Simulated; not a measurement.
```
Ag Hg Ge Se
1.0
    -0.00033    5.96588   -0.00002
     5.96066   -0.00033   -0.00004
    -0.00007    0.00003  -11.64330
Ag Hg Ge Se
4 2 2 8
Direct
  0.00002 0.99972 0.49990
  0.50002 0.49972 0.99990
  0.49982 0.99991 0.24976
  0.99982 0.49991 0.74976
  0.50000 0.00000 0.75000
  0.00000 0.50000 0.25000
  0.99996 0.99988 0.99987
  0.49996 0.49988 0.49987
  0.26054 0.72911 0.61697
  0.76054 0.22911 0.11697
  0.27076 0.26024 0.38282
  0.77076 0.76024 0.88282
  0.73949 0.27059 0.61688
  0.23949 0.77059 0.11688
  0.22905 0.23958 0.88279
  0.72905 0.73958 0.38279
```

Space group I-4 (the run itself found P1); started from the kesterite prototype, which need not be the ambient phase; changed on purpose from its base cell (shaken).

The calculation used DFT, PBEsol, plane waves, PAW.

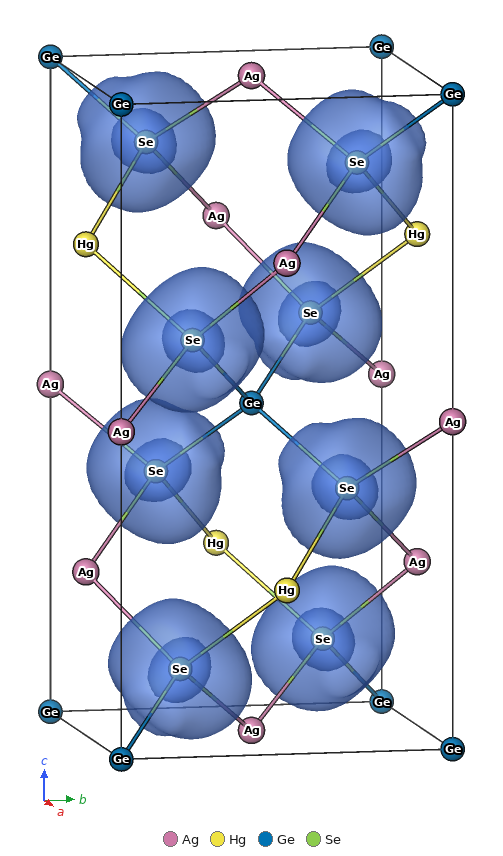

Ag2HgGeSe4. Isosurface of the ELF at 0.65 (blue), seen slightly off an axis. Core shells and regions of very low density are left out. Sticks mark near contacts.

In a PAW calculation such maps are meaningful between the atoms, not at the nuclei.

What do the ELF domains correspond to?

The ELF exceeds this value in eight regions on Se in which the atom's valence shell and bonds are merged, counted in one cell of 16 atoms. Any copies at cell faces, edges or corners count once. Along the contacts the grid gives the following. Ge–Se (2.40 Å): the ELF is about 0.70 at the midpoint. Ag–Se (2.58 Å): the ELF is about 0.30 at the midpoint and 0.15 at its lowest between the atoms.

Time and hardware: the PBEsol relaxation behind this (8 atoms in its input) took 71 s (wall time) on 4 threads of AMD EPYC 7B13 (Zen 3), with a peak memory of 1 GiB. Command: `dft run input.yaml --threads 4 --pin off --max-ram 4608MiB --backend cpu --events-out ev --progress --plain --runs-dir out`. The host was shared, so the time is rough. The program was a development build.
